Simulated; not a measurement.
## Electronic structure of Ti2SiN4 in real space

```
Ti Si N
1.0
     5.01164    0.00000    0.00000
     0.00000    5.01164    0.00000
     0.00000    0.00000    2.75764
Ti Si N
2 1 4
Direct
  0.50000 0.00000 0.50000
  0.00000 0.50000 0.50000
  0.00000 0.00000 0.00000
  0.24480 0.75520 0.00000
  0.24480 0.24480 0.00000
  0.75520 0.75520 0.00000
  0.75520 0.24480 0.00000
```

Space group P4/mmm; a cell that goes back to a database of computed crystals (as listed there, or changed since), not necessarily the ambient phase; started from the K2PdCl4-123 prototype, which need not be the ambient phase; computed without spin polarisation.

Computed with an electronic-structure code, DFT, r2SCAN+rVV10, plane waves, PAW.

Core electrons are frozen (PAW), and the valence fields are smoothed inside the atomic spheres.

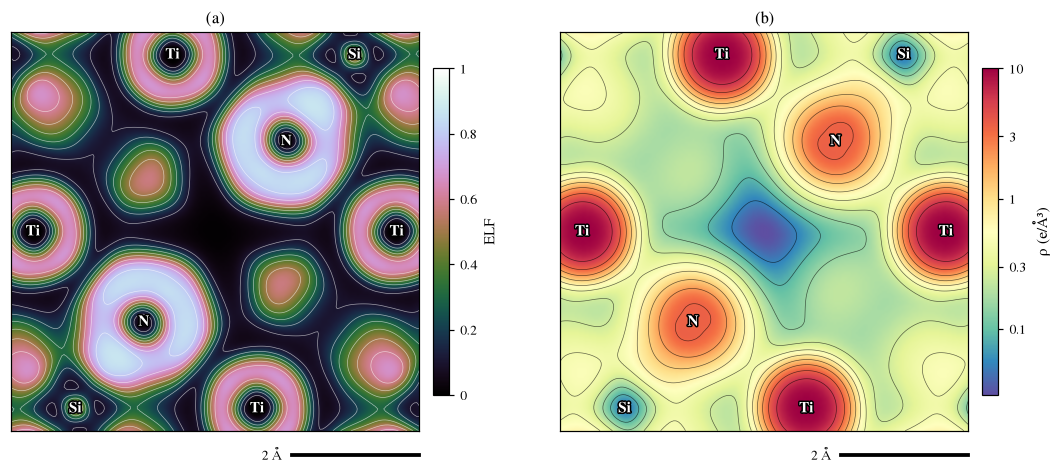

Figure 1. (a) electron localisation function; (b) valence pseudo-density on the (111) plane of the conventional cell.

Question: Read the bonding off the picture.

Answer:
- Atoms in the plane: Ti, Si and N.
- Si–N (1.74 Å): ρ at the midpoint is about 1.1 e/Å³; the ELF peaks at about 0.85 between the atoms.
- Ti–N (2.25 Å): ρ at the midpoint is about 0.42 e/Å³; the ELF peaks at about 0.85 in the valence shell of N, 0.7 Å from its nucleus, and is about 0.25 at the midpoint; no localised pair shows between them.
- Between the atoms the lowest density in this plane is 0.03 e/Å³.
- The features right at Ti lie inside the PAW spheres, where the map follows smoothed inner orbitals and isn't to be read closely.

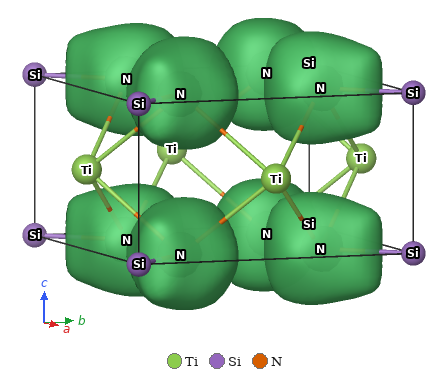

Figure 2. Isosurface of the ELF at 0.6 (green), seen slightly off an axis. Only the valence region is drawn (cores and ρ < 0.01 e/Å³ removed). Sticks mark near contacts.

Question: Where are the electrons localised?

Answer: At this value the surface marks out four regions on N in which the atom's valence shell and bonds are merged, counted in one cell of 7 atoms. Regions shared between cells count once.

Time and hardware: the r2SCAN+rVV10 single point behind this (7 atoms in its input) took 38 s of wall time on 4 threads of AMD EPYC (Zen 3), with a peak memory of 0.72 GiB. Command: `dft run input.yaml --threads 4 --pin off --max-ram 4608MiB --backend cpu --events-out ev --progress --plain --runs-dir out`. The host was shared, so the time is rough. The program was a development build.
